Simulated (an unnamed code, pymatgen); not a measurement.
# Powder pattern of ZrTi₂Cu

Space group P4/nmm (no. 129, origin choice 1), a = 4.1872 Å, c = 7.6234 Å.

```csv
site,atom,x,y,z
2c,Zr,0,1/2,0.7686
2a,Cu,1/2,1/2,0
2b,Ti,0,0,1/2
2c,Ti,1/2,0,0.7609
```

The structure is made up (other elements in a known structure type) and was relaxed with DFT (PBEsol) in that symmetry; it need not be stable.

Predict the lines for neutrons of λ = 1.622 Å, 0° to 70° (lines of intensity 2 or more), with no thermal factor.

| 2θ (°) | d (Å) | I | hkl |
| --- | --- | --- | --- |
| 12.214 | 7.6234 | 100.0 | 001 |
| 25.533 | 3.6701 | 76.0 | 101 |
| 34.176 | 2.7600 | 44.0 | 111 |
| 37.223 | 2.5411 | 7.4 | 003 |
| 40.588 | 2.3383 | 17.7 | 112 |
| 43.841 | 2.1724 | 25.6 | 103 |
| 45.582 | 2.0936 | 7.5 | 200 |
| 47.370 | 2.0189 | 30.5 | 201 |
| 49.742 | 1.9283 | 33.9 | 113 |
| 50.368 | 1.9059 | 2.7 | 004 |
| 52.970 | 1.8185 | 40.7 | 211 |
| 55.749 | 1.7346 | 2.9 | 104 |
| 60.252 | 1.6158 | 13.2 | 203 |
| 64.270 | 1.5247 | 6.6 | 005 |
| 65.092 | 1.5075 | 27.2 | 213 |
| 66.435 | 1.4804 | 4.2 | 220 |
| 67.843 | 1.4533 | 17.4 | 221 |
| 68.954 | 1.4327 | 10.5 | 105 |

The strongest lines are 001 at 12.21°, 101 at 25.53° and 111 at 34.18°. These are simulated lines (pymatgen; kinematic powder neutron diffraction, constant wavelength, bound coherent scattering lengths of natural elements, Lorentz factor 1/(sin² θ cos θ), nuclear scattering alone).

Intensity goes as |F|² × multiplicity × Lorentz factor, with F = Σ b exp(−B s²) × Σ exp 2πi(hx + ky + lz) over the elements, s = sin θ/λ (b in fm):

| hkl | s (Å⁻¹) | Zr: b·T × phase sum | Cu: b·T × phase sum | Ti: b·T × phase sum | abs F | m | L | I |
| --- | --- | --- | --- | --- | --- | --- | --- | --- |
| 001 | 0.066 | 7.16 × (0.23) | 7.72 × (2.00) | -3.44 × (-1.86) | 23.5 | 2 | 88.9 | 100.0 |
| 004 | 0.262 | 7.16 × (1.79) | 7.72 × (2.00) | -3.44 × (3.93) | 14.7 | 2 | 6.1 | 2.7 |
| 005 | 0.328 | 7.16 × (1.10) | 7.72 × (2.00) | -3.44 × (-1.33) | 27.9 | 2 | 4.2 | 6.6 |

For 001, |F| is 54 % of what all atoms in phase would give; for 004 it is 34 %.

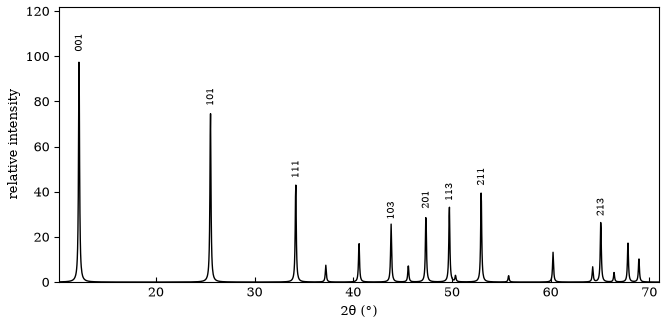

The lines, drawn with a common width; the strongest carry their indices.

What the underlying runs cost (ZrTi2Cu), all on 4 threads of Arm Neoverse V1, shared host:

| program | run | level | atoms | k-mesh | cutoff | wall time |
| --- | --- | --- | --- | --- | --- | --- |
| pymatgen | neutron powder pattern | – | – | – | – | 1.5 s |
| unnamed code | cell relaxation | PBEsol, spin-polarised | 8 | 7×7×3 | 420 eV | 2 min |

[Logs are printed without paths, hosts, clocks, repeated set-up lines and the standing remarks that a program may print on its own settings, such as how far it seeks lower states.]

[A formula made up here can match a known compound.]
